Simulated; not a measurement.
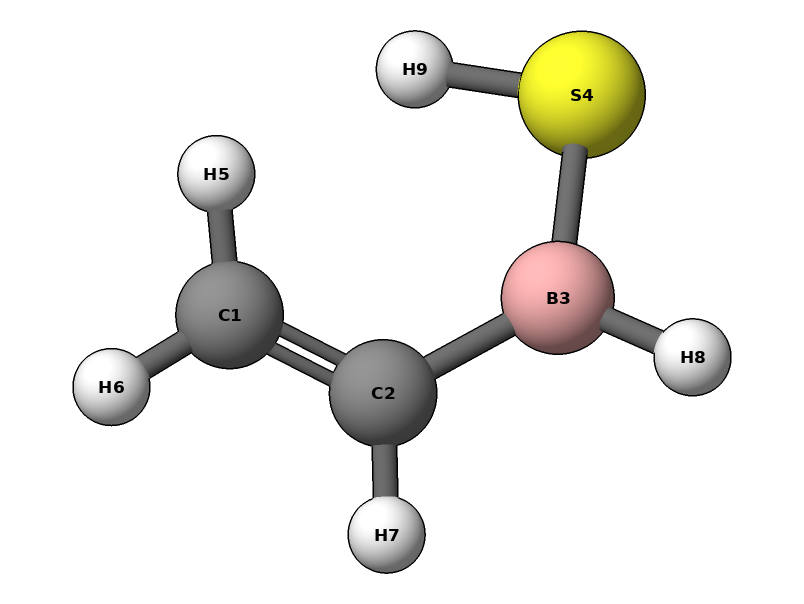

The questions are on Mulliken charges. Computed geometry: PBE0-D4/def2-TZVP optimisation. No frequency run is at hand to confirm it as a minimum. Level of theory: RKS PBE0-D4/def2-TZVP.

Which atom carries the highest charge (most positive or least negative)?

Answer. H9 (0.15 e).

And the lowest?

Answer. C1 (−0.23 e).

Give the Mulliken charges atom by atom.

| atom | value (e) |
| --- | --- |
| C1 | −0.23 |
| C2 | −0.19 |
| B3 | 0.05 |
| S4 | −0.18 |
| H5 | 0.12 |
| H6 | 0.13 |
| H7 | 0.12 |
| H8 | 0.03 |
| H9 | 0.15 |

Mulliken values depend strongly on the basis set and can even reverse the polarity of a bond.

The PBE0-D4/def2-TZVP relaxation behind this (9 atoms in its input) needed 36 s of wall time on 2 threads of Arm Neoverse V2. The host was shared with other jobs. The program was a development build.
